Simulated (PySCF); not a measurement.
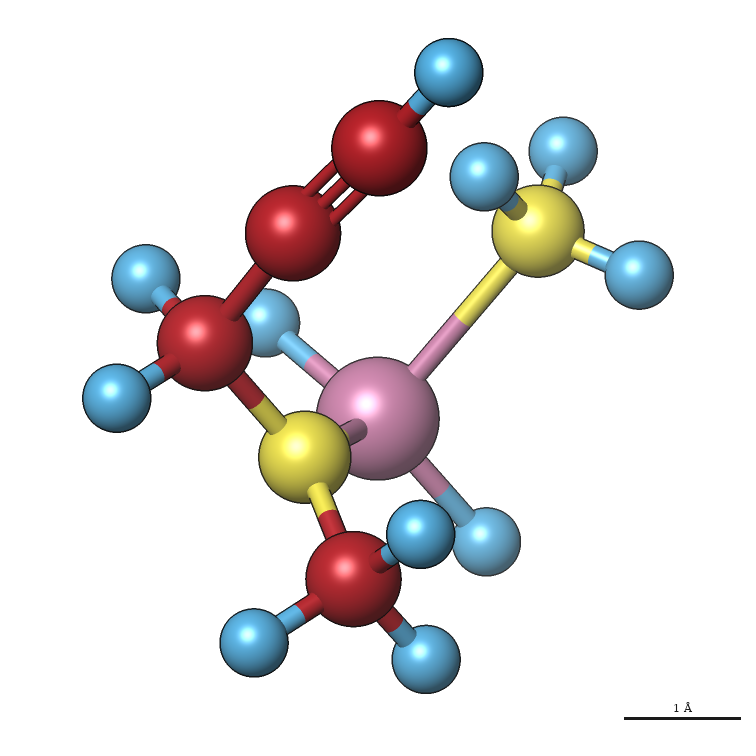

A ball-and-stick model of a molecule. Colours: carbon red, nitrogen yellow, gallium pink, hydrogen blue.

The computed structure is the end point of a GFN2-xTB optimisation. No frequency run is at hand to confirm it as a minimum.

> Give the formula.

C4H11GaN2, 18 atoms: 4 carbon, 11 hydrogen, 1 gallium and 2 nitrogen.

> Give a SMILES string for it.

C#CC[N](C)[GaH2-][NH3+]

The parts below concern this one geometry. Atoms keep their numbers from picture to picture.

### Geometry

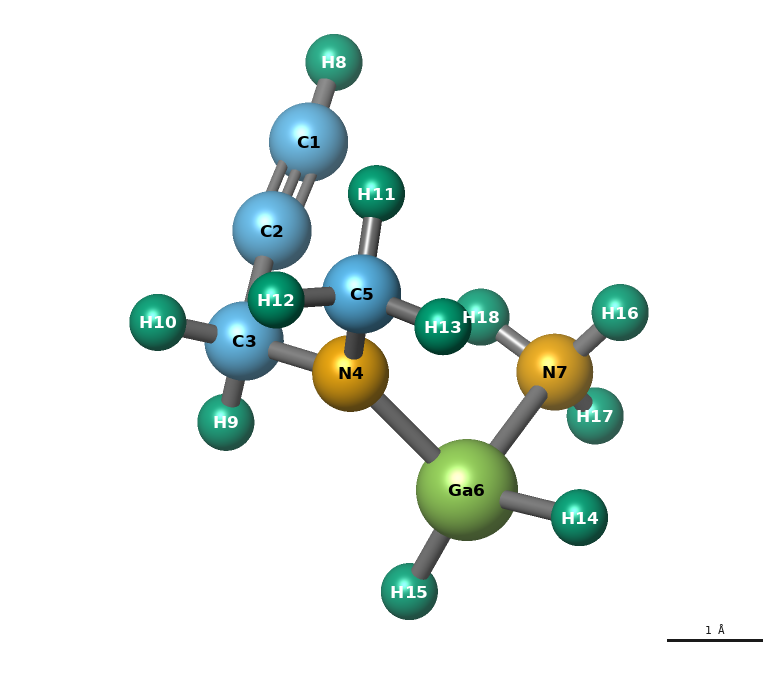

The atoms are numbered. No frequency run is at hand to confirm it as a minimum.

> Describe the coordination of atom 7.

N7 has 4 neighbours (Ga6 at 2.19, H16 at 1.02, H17 at 1.02, H18 at 1.02 Å); the arrangement is tetrahedral.

> Describe the coordination of atom 1.

C1 has 2 neighbours (C2 at 1.20, H8 at 1.05 Å); the arrangement is linear.

> How are the neighbours of atom 2 arranged?

C2 has 2 neighbours (C1 at 1.20, C3 at 1.46 Å); the arrangement is linear.

> How are the neighbours of atom 5 arranged?

C5 has 4 neighbours (N4 at 1.45, H11 at 1.10, H12 at 1.10, H13 at 1.09 Å); the arrangement is tetrahedral.

> What is the dihedral angle C2–C3–N4–Ga6?

92° in size, that is about perpendicular.

### Electronic properties

No frequency run is at hand to confirm it as a minimum. Level of theory: PBE0/pcSseg-1, gas phase (PySCF 2.14.0).

> Give the HOMO energy (Kohn–Sham orbital) at this level.

−5.68 eV.

> Estimate the LUMO energy (Kohn–Sham orbital).

0.42 eV.

> What is the dipole moment?

4.00 D.

### NMR shielding

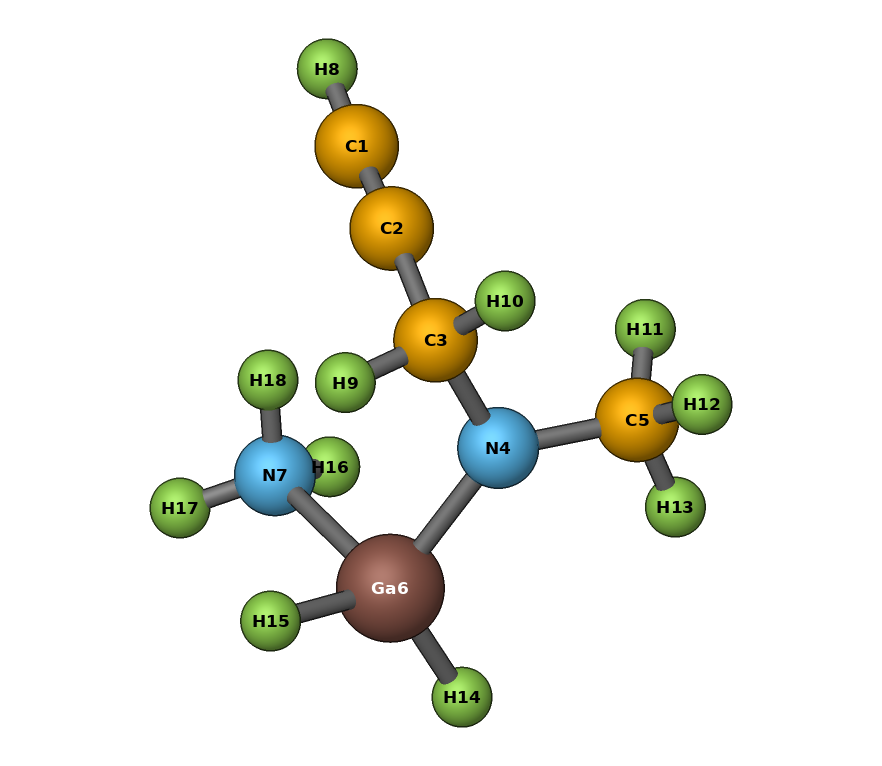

No frequency run is at hand to confirm it as a minimum. Method: GIAO PBE0/pcSseg-1 NMR shielding, non-relativistic, gas phase (PySCF 2.14.0). Principal shieldings σ11 ≤ σ22 ≤ σ33, span Ω = σ33 − σ11, skew κ = 3(σiso − σ22)/Ω.

> Which N atom has the most anisotropic shielding?

N4, with a span of 80 ppm.

Give the shielding tensors of the N atoms.

| atom | σ11 | σ22 | σ33 | σiso | Ω | κ |
| --- | --- | --- | --- | --- | --- | --- |
| N4 | 173.2 | 221.2 | 253.2 | 215.9 | 80.0 | −0.20 |
| N7 | 221.7 | 233.0 | 249.8 | 234.8 | 28.2 | 0.19 |

Shieldings and span in ppm.

### Quadrupole coupling

No frequency run is at hand to confirm it as a minimum. Electric field gradients from the ground-state density, PBE0/pcSseg-1 (PySCF 2.14.0), non-relativistic apart from any core potentials.

Give the largest field-gradient component, the quadrupole coupling constant and the asymmetry for 14N at N4 (Q = 20.44 mb), 69Ga at Ga6 (Q = 171 mb), 14N at N7 (Q = 20.44 mb), 2H at H8 (Q = 2.86 mb), 2H at H9 (Q = 2.86 mb), 2H at H10 (Q = 2.86 mb), 2H at H11 (Q = 2.86 mb).

| atom | V_zz (a.u.) | e²qQ/h (MHz) | η |
| --- | --- | --- | --- |
| N4 | −1.183 | −5.68 | 0.48 |
| Ga6 | 2.333 | 93.7 | 0.36 |
| N7 | −0.671 | −3.22 | 0.12 |
| H8 | 0.395 | 0.266 | 0.00 |
| H9 | 0.280 | 0.188 | 0.03 |
| H10 | 0.285 | 0.192 | 0.03 |
| H11 | 0.291 | 0.195 | 0.04 |

The geometry is semi-empirical. Around Ga such bond lengths and angles can be off by a tenth of an ångström or more and by several degrees, and values that hang on the shape move with them.

The PBE0/pcSseg-1 NMR shielding run behind this (18 atoms in its input) took 34 s on one thread (processor not recorded).
